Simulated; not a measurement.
# Ge2As: a trial structure relaxed, part 2 of 3

Where does Ge2As go from the start given, anti-anatase type (I4_1/amd, No. 141)?

DFT PBE, scalar-relativistic, plane waves, PAW. Earlier steps stand in the parts before.

## 3. A loose first relaxation

input.yaml, as its differences from that of step 2:

```diff
@@ -25 +25,6 @@
   eigenvalues: true
+relax:
+  adjacent_minimum: "off"
+  f_tol: 0.04
+  max_steps: 70
+  cell: { stress_tol: 0.4 }
```

On the command line:

```console
$ dft run input.yaml --threads 1 --pin off --max-ram 2560MiB --backend cpu --events-out ev --progress --plain --runs-dir out
```

What it wrote:

```text
Warning: RAYON_NUM_THREADS=1 ignored (pool sized by the plan → 1); use --threads N
basis.fft_grid_basis auto: the FFT boxes are laid along the combinations [[1, 0, 1], [0, 1, 1], [0, 0, 1]] of the cell's own vectors, 4.540, 4.540 and 6.547 Å long. The dense box has 32×32×45 points. Along the cell's own vectors, as sized, it would have 45×45×45, 1.98 times as many. Of the 16 symmetry operations that the crystal satisfies within crystal.symmetry.tolerance (time reversal apart; of a slab, those that keep its plane) the dense box along the cell's own vectors carries 16, and the one as laid loses 12 of those. basis.fft_grid_basis: typed keeps the cell's own vectors: state it where this run's energies or levels are differenced outside the engine with another run's, or held beside a run that keeps those vectors.
Engine: dft, x86_64-unknown-linux-gnu
Pseudopotentials: kind: paw
Pseudopotential: Ge, paw, valence charge 14, recommended cutoff 420 eV (normal), Ge.paw
Pseudopotential: As, paw, valence charge 15, recommended cutoff 420 eV (normal), As.paw
Functional definition: PBE
  parameter kappa = 0.804
  parameter beta = 0.06672455060314922
  exchange = pbe_x(kappa = kappa, mu = beta*pi^2/3)
  correlation = pbe_c(beta = beta)
Crystal: 6 atoms, lattice volume = 117.607 Å³
Basis set: ecut = 420 eV, 2299 PW (Γ), FFT grids on a1+a3, a2+a3, a3, exchange–correlation on 64×64×90 points (8 copies of the dense FFT grid, shifted against one another)
Bands: 52, of which v1, the nominal top of the filled ones, is band 43 counted from 1 (42 counted from 0)
Symmetry: 16 space group operations
Space group: I41/amd (ITA 141), of the structure as read, at distance tolerance 4.9e-5 Å
k-points: 30 of 216
Non-local potential: Ge, projectors of the file, l = 0: 2, l = 1: 2, l = 2: 3, l = 3: 1
Non-local potential: As, projectors of the file, l = 0: 2, l = 1: 2, l = 2: 3, l = 3: 1
PAW form: soft (Blöchl's): semilocal exchange-correlation on the pseudo side does not see the compensation charge
PAW one-centre angular grid: Ge, 590 points (default); XC on 64 Gauss nodes
PAW one-centre angular grid: As, 590 points (default); XC on 64 Gauss nodes
Initial density: superposition of atomic densities (neutral atoms: chi_scale 0, normalization atom), corrected by the library's trained network
Initial wavefunctions: pseudopotential atomic-orbital guess
Functional: x = pbe(κ = 0.804, μ = 0.2195149727645171), c = pbe(β = 0.06672455060314922)
SCF iter   1: F=—  HF=-26884.498689 eV  |F-HF|=—  |Δ(HF+E_count)|=         —  Δρ=2.87e-3  dr2=7.74e-3  ethr=1.77e-3  ⟨swp⟩=7.5  Hψ=5714  notcnv=0  defer=3
preconditioner: auto → LDOS  [metal: Δε(μ)=0.056 eV  Ē_g=20.936 eV  σ=0.100 eV  W_gap=0.29  n_scr=32 (ndim 8)  ℏωp=27.8 eV  f_vac=0.031  D(μ)=3.23/eV (n_scr^D=24)  β→1.0]
SCF iter   2: F=—  HF=-26884.495024 eV  |F-HF|=—  |Δ(HF+E_count)|=   3.66e-3  Δρ=1.02e-3  dr2=1.37e-3  ethr=9.00e-6  ⟨swp⟩=2.4  Hψ=2769  notcnv=0  defer=5
SCF iter   3: F=—  HF=-26884.494740 eV  |F-HF|=—  |Δ(HF+E_count)|=   2.84e-4  Δρ=3.45e-4  dr2=2.02e-4  ethr=1.60e-6  ⟨swp⟩=2.0  Hψ=2745  notcnv=0  defer=5
SCF iter   4: F=—  HF=-26884.494698 eV  |F-HF|=—  |Δ(HF+E_count)|=   4.19e-5  Δρ=1.14e-4  dr2=2.26e-5  ethr=2.35e-7  ⟨swp⟩=2.0  Hψ=2738  notcnv=0  defer=5
SCF iter   5: F=—  HF=-26884.494745 eV  |F-HF|=—  |Δ(HF+E_count)|=   4.67e-5  Δρ=5.76e-5  dr2=2.48e-6  ethr=2.63e-8  ⟨swp⟩=2.0  Hψ=2439  notcnv=0  defer=5
SCF iter   6: F=—  HF=-26884.494744 eV  |F-HF|=—  |Δ(HF+E_count)|=   1.47e-6  Δρ=1.16e-5  dr2=1.47e-7  ethr=2.88e-9  ⟨swp⟩=2.0  Hψ=2438  notcnv=0  defer=5
SCF iter   7: F=-26884.494744 eV  HF=-26884.494744 eV  |F-HF|=2.69e-8  |Δ(HF+E_count)|=   1.19e-7  Δρ=2.83e-6  dr2=1.19e-8  ethr=1.16e-10  ⟨swp⟩=8.3  Hψ=6476  notcnv=0
SCF 1 converged in 7 iterations: F = -26884.494744 eV  dr2 = 1.19e-8
relax step   1: F+E_penalty+E_count = -26884.49474375 eV  Δ(F+E_penalty+E_count) = +0.000e0 eV  max|allowed force component| = 1.492e0 eV/Å  Δτ_max = 0.0000 Å  P = +32.189 GPa  Ω = 117.607 Å³  (7 SCF iters, dr2 threshold 1.00e-7 eV, accepted)
Crystal: 6 atoms, lattice volume = 133.683 Å³
Basis set: ecut = 420 eV, 2587 PW (Γ), FFT grids on a1+a3, a2+a3, a3, exchange–correlation on 64×64×90 points (8 copies of the dense FFT grid, shifted against one another)
Initial density: handed on by an earlier stage of this run
Initial wavefunctions: those handed on with the density
iter 1 solved again at ethr=6.20e-5 eV; its pass at ethr=3.10e-3 eV (dr2=5.33e-2 eV) is discarded
SCF iter   1: F=—  HF=-26886.953820 eV  |F-HF|=—  |Δ(HF+E_count)|=         —  Δρ=5.32e-3  dr2=5.32e-2  ethr=6.20e-5  ⟨swp⟩=1.5  Hψ=8426  notcnv=0
preconditioner: auto → LDOS  [metal: Δε(μ)=0.033 eV  Ē_g=20.395 eV  σ=0.100 eV  W_gap=0.18  n_scr=32 (ndim 8)  ℏωp=26.1 eV  f_vac=0.068  D(μ)=4.47/eV (n_scr^D=32)  β→1.0]
SCF iter   2: F=—  HF=-26886.945858 eV  |F-HF|=—  |Δ(HF+E_count)|=   7.96e-3  Δρ=1.55e-3  dr2=3.48e-3  ethr=6.19e-5  ⟨swp⟩=2.0  Hψ=3073  notcnv=0
SCF iter   3: F=—  HF=-26886.946165 eV  |F-HF|=—  |Δ(HF+E_count)|=   3.07e-4  Δρ=7.58e-4  dr2=1.58e-3  ethr=4.04e-6  ⟨swp⟩=2.0  Hψ=2853  notcnv=0
SCF iter   4: F=—  HF=-26886.945560 eV  |F-HF|=—  |Δ(HF+E_count)|=   6.05e-4  Δρ=1.96e-4  dr2=1.27e-4  ethr=1.83e-6  ⟨swp⟩=2.0  Hψ=2851  notcnv=0
SCF iter   5: F=—  HF=-26886.945580 eV  |F-HF|=—  |Δ(HF+E_count)|=   2.08e-5  Δρ=9.05e-5  dr2=1.31e-5  ethr=1.47e-7  ⟨swp⟩=2.0  Hψ=2552  notcnv=0
SCF iter   6: F=—  HF=-26886.945572 eV  |F-HF|=—  |Δ(HF+E_count)|=   8.56e-6  Δρ=2.54e-5  dr2=1.11e-6  ethr=1.53e-8  ⟨swp⟩=2.0  Hψ=2853  notcnv=0
SCF iter   7: F=-26886.945573 eV  HF=-26886.945573 eV  |F-HF|=2.70e-8  |Δ(HF+E_count)|=   9.19e-7  Δρ=6.13e-6  dr2=6.70e-8  ethr=6.98e-10  ⟨swp⟩=5.5  Hψ=6166  notcnv=0
SCF 2 converged in 7 iterations: F = -26886.945573 eV  dr2 = 6.70e-8
relax step   2: F+E_penalty+E_count = -26886.94557283 eV  Δ(F+E_penalty+E_count) = -2.451e0 eV  max|allowed force component| = 6.274e-1 eV/Å  Δτ_max = 0.0458 Å  P = +14.394 GPa  Ω = 133.683 Å³  energy of the carried Pulay correction = -3.469e-3 eV  (7 SCF iters, dr2 threshold 6.00e-7 eV, accepted)
Crystal: 6 atoms, lattice volume = 150.296 Å³
Basis set: ecut = 420 eV, 2977 PW (Γ), FFT grids on a1+a3, a2+a3, a3, exchange–correlation on 64×64×90 points (8 copies of the dense FFT grid, shifted against one another)
iter 1 solved again at ethr=3.77e-5 eV; its pass at ethr=3.10e-3 eV (dr2=3.25e-2 eV) is discarded
SCF iter   1: F=—  HF=-26888.005423 eV  |F-HF|=—  |Δ(HF+E_count)|=         —  Δρ=4.43e-3  dr2=3.21e-2  ethr=3.77e-5  ⟨swp⟩=1.0  Hψ=8558  notcnv=0
preconditioner: auto → LDOS  [metal: Δε(μ)=0.064 eV  Ē_g=19.988 eV  σ=0.100 eV  W_gap=0.32  n_scr=32 (ndim 8)  ℏωp=24.6 eV  f_vac=0.089  D(μ)=4.82/eV (n_scr^D=32)  β→1.0]
SCF iter   2: F=—  HF=-26888.002207 eV  |F-HF|=—  |Δ(HF+E_count)|=   3.22e-3  Δρ=1.98e-3  dr2=8.60e-3  ethr=3.74e-5  ⟨swp⟩=2.0  Hψ=3116  notcnv=0
SCF iter   3: F=—  HF=-26888.000080 eV  |F-HF|=—  |Δ(HF+E_count)|=   2.13e-3  Δρ=6.31e-4  dr2=9.25e-4  ethr=1.00e-5  ⟨swp⟩=2.0  Hψ=2551  notcnv=0
SCF iter   4: F=—  HF=-26887.999850 eV  |F-HF|=—  |Δ(HF+E_count)|=   2.30e-4  Δρ=2.22e-4  dr2=1.10e-4  ethr=1.08e-6  ⟨swp⟩=2.0  Hψ=2844  notcnv=0
SCF iter   5: F=—  HF=-26887.999916 eV  |F-HF|=—  |Δ(HF+E_count)|=   6.58e-5  Δρ=7.41e-5  dr2=1.13e-5  ethr=1.28e-7  ⟨swp⟩=2.0  Hψ=2851  notcnv=0
SCF iter   6: F=—  HF=-26887.999907 eV  |F-HF|=—  |Δ(HF+E_count)|=   8.38e-6  Δρ=1.97e-5  dr2=1.09e-6  ethr=1.32e-8  ⟨swp⟩=2.0  Hψ=2849  notcnv=0
SCF iter   7: F=-26887.999907 eV  HF=-26887.999907 eV  |F-HF|=1.50e-7  |Δ(HF+E_count)|=   3.81e-7  Δρ=7.58e-6  dr2=9.11e-8  ethr=6.98e-10  ⟨swp⟩=6.4  Hψ=7530  notcnv=0
SCF 3 converged in 7 iterations: F = -26887.999907 eV  dr2 = 9.11e-8
relax step   3: F+E_penalty+E_count = -26887.99990682 eV  Δ(F+E_penalty+E_count) = -1.054e0 eV  max|allowed force component| = 3.031e-1 eV/Å  Δτ_max = 0.0378 Å  P = +4.951 GPa  Ω = 150.296 Å³  energy of the carried Pulay correction = -6.620e-3 eV  (7 SCF iters, dr2 threshold 6.00e-7 eV, accepted)
[... from here on, the SCF cycles and remarks between the steps are left out ...]
relax step   4: F+E_penalty+E_count = -26888.45218278 eV  Δ(F+E_penalty+E_count) = -4.523e-1 eV  max|allowed force component| = 2.900e-1 eV/Å  Δτ_max = 0.1542 Å  P = -0.277 GPa  Ω = 158.133 Å³  energy of the carried Pulay correction = -7.977e-3 eV  (6 SCF iters, dr2 threshold 6.00e-7 eV, accepted)
relax step   5: F+E_penalty+E_count = -26888.69546895 eV  Δ(F+E_penalty+E_count) = -2.433e-1 eV  max|allowed force component| = 2.657e-1 eV/Å  Δτ_max = 0.1512 Å  P = -1.979 GPa  Ω = 155.302 Å³  energy of the carried Pulay correction = -7.496e-3 eV  (6 SCF iters, dr2 threshold 6.00e-7 eV, accepted)
relax step   6: F+E_penalty+E_count = -26888.98660856 eV  Δ(F+E_penalty+E_count) = -2.911e-1 eV  max|allowed force component| = 3.566e-1 eV/Å  Δτ_max = 0.1442 Å  P = -1.766 GPa  Ω = 147.498 Å³  energy of the carried Pulay correction = -6.117e-3 eV  (7 SCF iters, dr2 threshold 6.00e-7 eV, accepted)
relax step   7: F+E_penalty+E_count = -26889.38516456 eV  Δ(F+E_penalty+E_count) = -3.986e-1 eV  max|allowed force component| = 5.665e-1 eV/Å  Δτ_max = 0.1455 Å  P = -1.862 GPa  Ω = 140.079 Å³  energy of the carried Pulay correction = -4.730e-3 eV  (7 SCF iters, dr2 threshold 6.00e-7 eV, accepted)
relax step   8: F+E_penalty+E_count = -26889.90315293 eV  Δ(F+E_penalty+E_count) = -5.180e-1 eV  max|allowed force component| = 8.510e-1 eV/Å  Δτ_max = 0.1576 Å  P = -2.018 GPa  Ω = 132.352 Å³  energy of the carried Pulay correction = -3.199e-3 eV  (8 SCF iters, dr2 threshold 6.00e-7 eV, accepted)
relax step   9: F+E_penalty+E_count = -26890.42613407 eV  Δ(F+E_penalty+E_count) = -5.230e-1 eV  max|allowed force component| = 7.960e-1 eV/Å  Δτ_max = 0.1807 Å  P = -0.756 GPa  Ω = 123.966 Å³  energy of the carried Pulay correction = -1.427e-3 eV  (7 SCF iters, dr2 threshold 6.00e-7 eV, accepted)
relax step  10: F+E_penalty+E_count = -26890.83376855 eV  Δ(F+E_penalty+E_count) = -4.076e-1 eV  max|allowed force component| = 5.849e-1 eV/Å  Δτ_max = 0.1949 Å  P = +1.070 GPa  Ω = 116.978 Å³  energy of the carried Pulay correction = +1.453e-4 eV  (7 SCF iters, dr2 threshold 6.00e-7 eV, accepted)
relax step  11: F+E_penalty+E_count = -26890.97320732 eV  Δ(F+E_penalty+E_count) = -1.394e-1 eV  max|allowed force component| = 4.799e-3 eV/Å  Δτ_max = 0.1996 Å  P = +2.057 GPa  Ω = 113.499 Å³  energy of the carried Pulay correction = +9.637e-4 eV  (8 SCF iters, dr2 threshold 6.00e-7 eV, accepted)
relax step  12: F+E_penalty+E_count = -26890.98786319 eV  Δ(F+E_penalty+E_count) = -1.466e-2 eV  max|allowed force component| = 1.245e-2 eV/Å  Δτ_max = 0.0160 Å  P = +0.488 GPa  Ω = 116.499 Å³  energy of the carried Pulay correction = +2.566e-4 eV  (6 SCF iters, dr2 threshold 6.00e-7 eV, accepted)
relax step  13: F+E_penalty+E_count = -26891.00288424 eV  Δ(F+E_penalty+E_count) = -1.502e-2 eV  max|allowed force component| = 4.913e-3 eV/Å  Δτ_max = 0.0003 Å  P = -0.627 GPa  Ω = 117.512 Å³  energy of the carried Pulay correction = +2.199e-5 eV  (5 SCF iters, dr2 threshold 6.00e-7 eV, accepted)
relax step  14: F+E_penalty+E_count = -26891.00495117 eV  Δ(F+E_penalty+E_count) = -2.067e-3 eV  max|allowed force component| = 3.187e-4 eV/Å  Δτ_max = 0.0041 Å  P = +0.012 GPa  Ω = 116.549 Å³  energy of the carried Pulay correction = +2.450e-4 eV  (4 SCF iters, dr2 threshold 6.00e-7 eV, accepted)
relax step  15: F+E_penalty+E_count = -26891.06688373 eV  Δ(F+E_penalty+E_count) = -6.193e-2 eV  max|allowed force component| = 9.095e-4 eV/Å  Δτ_max = 0.0000 Å  P = +0.966 GPa  Ω = 116.549 Å³  stress off target by 1.41e0 GPa  SCF on the basis re-selected at this cell (its energy is not comparable with the rows above)  (8 SCF iters)
relax step  16: F+E_penalty+E_count = -26891.07497272 eV  Δ(F+E_penalty+E_count) = -8.089e-3 eV  max|allowed force component| = 1.239e-2 eV/Å  Δτ_max = 0.0046 Å  P = +0.189 GPa  Ω = 117.754 Å³  energy of the carried Pulay correction = -2.105e-4 eV  (5 SCF iters, dr2 threshold 6.00e-7 eV, accepted)
iter 1 solved again at ethr=5.73e-8 eV; its pass at ethr=3.10e-3 eV (dr2=4.93e-5 eV) is discarded
SCF iter   1: F=—  HF=-26891.072235 eV  |F-HF|=—  |Δ(HF+E_count)|=         —  Δρ=6.12e-4  dr2=9.19e-6  ethr=5.73e-8  ⟨swp⟩=2.5  Hψ=8485  notcnv=0
preconditioner: auto → Kerker (q_TF=auto, 2.589 Å⁻¹)  [metal: Δε(μ)=0.116 eV  Ē_g=20.356 eV  σ=0.100 eV  W_gap=0.45  n_scr=34 (ndim 8)  ℏωp=27.8 eV  f_vac=0.000  D(μ)=1.83/eV (n_scr^D=10)]
SCF iter   2: F=—  HF=-26891.074423 eV  |F-HF|=—  |Δ(HF+E_count)|=   2.19e-3  Δρ=3.11e-4  dr2=2.42e-6  ethr=1.07e-8  ⟨swp⟩=2.0  Hψ=1716  notcnv=0
SCF iter   3: F=—  HF=-26891.075189 eV  |F-HF|=—  |Δ(HF+E_count)|=   7.66e-4  Δρ=5.28e-6  dr2=1.71e-8  ethr=2.81e-9  ⟨swp⟩=1.9  Hψ=1659  notcnv=0
SCF iter   4: F=—  HF=-26891.075189 eV  |F-HF|=—  |Δ(HF+E_count)|=   1.23e-7  Δρ=2.05e-6  dr2=5.63e-9  ethr=4.47e-12  ⟨swp⟩=5.0  Hψ=5977  notcnv=0
SCF iter   5: F=-26891.075189 eV  HF=-26891.075189 eV  |F-HF|=6.11e-10  |Δ(HF+E_count)|=   3.46e-9  Δρ=1.25e-6  dr2=2.18e-9  ethr=4.47e-12  ⟨swp⟩=3.8  Hψ=4324  notcnv=0
SCF 17 converged in 5 iterations: F = -26891.075189 eV  dr2 = 2.18e-9
relax step  17: F+E_penalty+E_count = -26891.07518946 eV  Δ(F+E_penalty+E_count) = -2.167e-4 eV  max|allowed force component| = 1.239e-2 eV/Å  Δτ_max = 0.0000 Å  P = +0.189 GPa  Ω = 117.754 Å³  stress off target by 2.44e-1 GPa  SCF on the basis re-selected at this cell (its energy is not comparable with the rows above)  (5 SCF iters)
basis re-selected at this cell: Δ(F+E_penalty+E_count) = -2.167e-4 eV, ΔP = -0.000 GPa vs the last step (what re-selecting the basis moved, of the pressure what is left beyond the Pulay correction that the steps carried, after the strain that the cell walked since its last selection, with what the two solves' SCF thresholds leave and, on support functions, any second-order correction that the steps lacked; it is no measure of the basis error at this ecutwfc). This SCF's stress stands 2.44e-1 GPa from its target on what of the cell is left free (relax.cell.stress_tol is 4.00e-1 GPa) and its largest allowed force component is 1.24e-2 eV/Å (relax.f_tol is 4.00e-2 eV/Å): within both
SCF converged after 5 iterations
Free energy (F): -26891.075189 eV
Harris-Foulkes:  -26891.075189 eV  (|F-HF|=6.11e-10)
Internal energy: -26891.066022 eV  (E = F + TS)
E sigma→0 (E₀):  -26891.070606 eV
Entropy (-TS):   -0.009167 eV (-1.528 meV/atom)
Fermi energy:    10.769898 eV
--- Per-component energies (eV) ---
  E_band       = -913.872953
  E_kinetic    = 646.020274
  E_local      = -11811.832665  (includes V_loc(G=0)·N_el)
  E_nonlocal   = 321.917596
  E_hartree    = 5555.939862
  E_xc         = -460.391067
  E_vxc        = -416.165302  (∫ρ·V_xc dr)
  E_paw        = -11737.888198  (= ΣΔE_a)
  E_vpaw       = -765.695945  (= ΣTr[D̂ρ^β])
  E_aug_tail   = 0.001237  (compensation charges beyond the density's cutoff)
  E_ewald      = -9404.833062
  E_smearing   = -0.009167  (= −TS)
  E_closure    = -0.000000  (closes the sum)
  Σ components = -26891.075189   (vs F -26891.075189, Δ=0.00e0)
--- Forces (eV/Å), atoms counted from 1 ---
  atom   1  Ge    -0.00000000     0.00000000     0.01238530
  atom   2  Ge    -0.00000000     0.00000000     0.01238530
  atom   3  Ge     0.00000000     0.00000000    -0.01238530
  atom   4  Ge    -0.00000000     0.00000000    -0.01238530
  atom   5  As     0.00000000     0.00000000     0.00000000
  atom   6  As     0.00000000     0.00000000     0.00000000
  max |Σ_I F_I| component: 2.33e-17 eV/Å
--- Stress (GPa, compression-positive) ---
        0.243748       0.000000       0.000000
        0.000000       0.243748       0.000000
        0.000000       0.000000       0.079778
  P = ⅓ Tr σ = 0.1891 GPa (1.891 kbar)
--- Band table (eV; the first three rows and the last of 30) ---
  k-point 0: bands = ["-24.9128", "-24.9089", "-24.9060", "-24.9060", "-24.9003", "-24.9003", "-24.8983", "-24.8942", "-24.8919", "-24.8891", "-13.8735", "-13.8708", "-13.8703", "-13.8498", "-13.8374", "-13.8366", "-13.8366", "-13.8287", "-13.8287", "-13.8181", "-13.8151", "-13.8042", "-13.8042", "-13.8035", "-13.7975", "-13.7975", "-13.7676", "-13.7664", "-13.7503", "-13.7268", "-2.9027", "1.0126", "2.8267", "3.3106", "3.8199", "5.7990", "6.6363", "6.6749", "6.6749", "6.6771", "6.6771", "7.6435", "8.2559", "8.2559", "13.1986", "14.0111", "14.0299", "16.2469", "16.2469", "17.3438", "17.3438", "17.5900"]
  k-point 1: bands = ["-24.9126", "-24.9092", "-24.9058", "-24.9056", "-24.9014", "-24.9007", "-24.8973", "-24.8942", "-24.8917", "-24.8893", "-13.8768", "-13.8732", "-13.8697", "-13.8504", "-13.8337", "-13.8323", "-13.8320", "-13.8291", "-13.8279", "-13.8188", "-13.8160", "-13.8131", "-13.8120", "-13.8030", "-13.7908", "-13.7885", "-13.7713", "-13.7699", "-13.7437", "-13.7297", "-2.6387", "0.8061", "2.3821", "2.9348", "3.2535", "4.3880", "6.5180", "6.7438", "7.6229", "7.6552", "7.9968", "8.4000", "8.7034", "9.3809", "12.3315", "12.7354", "15.0523", "15.3497", "15.7454", "16.9427", "17.0289", "17.1645"]
  k-point 2: bands = ["-24.9118", "-24.9099", "-24.9053", "-24.9047", "-24.9030", "-24.9019", "-24.8959", "-24.8943", "-24.8912", "-24.8897", "-13.8809", "-13.8699", "-13.8676", "-13.8515", "-13.8420", "-13.8382", "-13.8261", "-13.8253", "-13.8246", "-13.8241", "-13.8221", "-13.8149", "-13.8096", "-13.8015", "-13.7807", "-13.7806", "-13.7710", "-13.7705", "-13.7399", "-13.7385", "-1.8735", "0.2509", "1.7839", "2.4058", "2.5382", "2.5536", "7.2344", "7.3399", "9.0247", "9.5253", "9.8158", "10.0141", "10.2038", "11.0373", "11.1642", "11.2982", "12.8170", "13.7080", "15.8261", "16.1558", "16.3275", "16.3496"]
  k-point 29: bands = ["-24.9111", "-24.9111", "-24.9068", "-24.9068", "-24.8995", "-24.8995", "-24.8960", "-24.8960", "-24.8905", "-24.8905", "-13.8698", "-13.8698", "-13.8594", "-13.8594", "-13.8412", "-13.8412", "-13.8276", "-13.8276", "-13.8267", "-13.8267", "-13.8145", "-13.8145", "-13.8045", "-13.8045", "-13.7939", "-13.7939", "-13.7670", "-13.7670", "-13.7368", "-13.7368", "-1.1634", "-1.1634", "1.4006", "1.4006", "4.8190", "4.8190", "6.9057", "6.9057", "9.0150", "9.0150", "9.7490", "9.7490", "9.7715", "9.7715", "10.7564", "10.7564", "14.4457", "14.4457", "14.5694", "14.5694", "15.9721", "15.9721"]
--- Relaxed structure (15 steps of the walk, 15 accepted, 2 SCFs on fresh bases) ---
  F+E_penalty+E_count = -26891.07518946 eV   max|allowed force component| = 1.239e-2 eV/Å   (the final SCF, on the basis selected at the relaxed cell)
  cell:  # Å, volume = 117.7535 Å³
    - [-2.630224163907881, 2.630224163907881, 4.255282112006603]
    - [2.630224163907881, -2.630224163907881, 4.255282112006603]
    - [2.630224163907881, 2.630224163907881, -4.255282112006603]
  atoms:
    - { symbol: Ge, position: [0.3288123503197454, 0.3288123503197454, 4.279377655319231e-34] }
    - { symbol: Ge, position: [1.0788123503197453, 0.5788123503197454, 0.49999999999999994] }
    - { symbol: Ge, position: [0.4211876496802545, -0.0788123503197453, 0.49999999999999994] }
    - { symbol: Ge, position: [0.6711876496802545, 0.6711876496802545, -2.265396290334849e-34] }
    - { symbol: As, position: [4.0536508949472873e-19, 4.053650894947276e-19, -6.832167014984406e-34] }
    - { symbol: As, position: [0.7500000000000001, 0.24999999999999994, 0.5000000000000001] }
```

It took 2.9 min on 1 thread of Intel Xeon Platinum 8488C (Sapphire Rapids), shared host; peak memory 0.51 GiB.

The steps of the relaxation:

```
step  E - E(step 1) (eV/cell)  largest force component (eV/Å)  pressure (GPa)  volume (Å³)
   1                   0.0000                          1.4916           32.19       117.61
   2                  -2.4508                          0.6274           14.39       133.68
   3                  -3.5052                          0.3031            4.95       150.30
   4                  -3.9574                          0.2900           -0.28       158.13
   5                  -4.2007                          0.2657           -1.98       155.30
   6                  -4.4919                          0.3566           -1.77       147.50
   7                  -4.8904                          0.5665           -1.86       140.08
   8                  -5.4084                          0.8510           -2.02       132.35
   9                  -5.9314                          0.7960           -0.76       123.97
  10                  -6.3390                          0.5849            1.07       116.98
  11                  -6.4785                          0.0048            2.06       113.50
  12                  -6.4931                          0.0125            0.49       116.50
  13                  -6.5081                          0.0049           -0.63       117.51
  14                  -6.5102                          0.0003            0.01       116.55
  15                  -6.5721                          0.0009            0.97       116.55
  16                  -6.5802                          0.0124            0.19       117.75
  17                  -6.5804                          0.0124            0.19       117.75
```

Step 1 is the start. Steps 15, 17 each repeat the geometry before them on a plane-wave basis chosen anew, so the energy can jump there without any move.

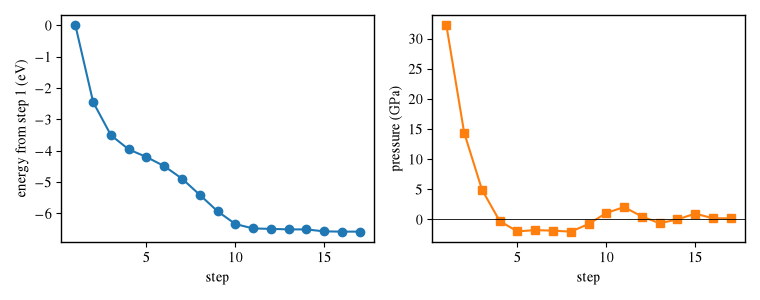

Energy and pressure along the relaxation.

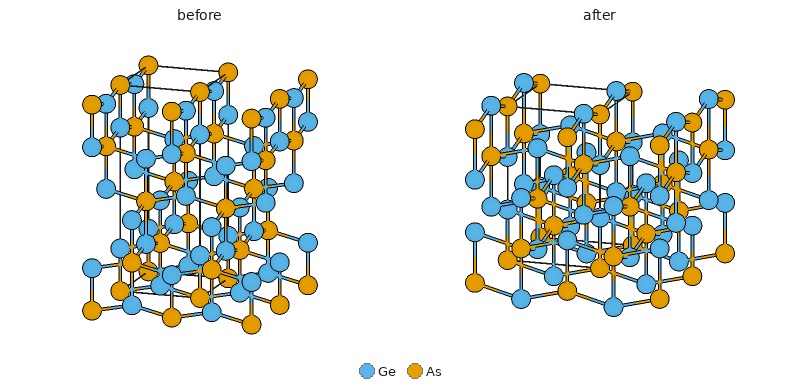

Before and after, at one scale.

Lengths and angles in the start's conventional setting:

|  | before | after | change |
| --- | --- | --- | --- |
| a (Å) | 4.540 | 5.260 | +15.9 % |
| b (Å) | 4.540 | 5.260 | +15.9 % |
| c (Å) | 11.412 | 8.511 | -25.4 % |
| volume (Å³/atom) | 19.60 | 19.63 | +0.1 % |
| shortest distance (Å) | 2.323 | 2.714 | +16.8 % |
| space group (0.01 Å) | I4_1/amd | I4_1/amd | same |

The run keeps the 16 symmetry operations of the start, so it could not have lowered the symmetry.

(Part 2 of 3 ends here.)
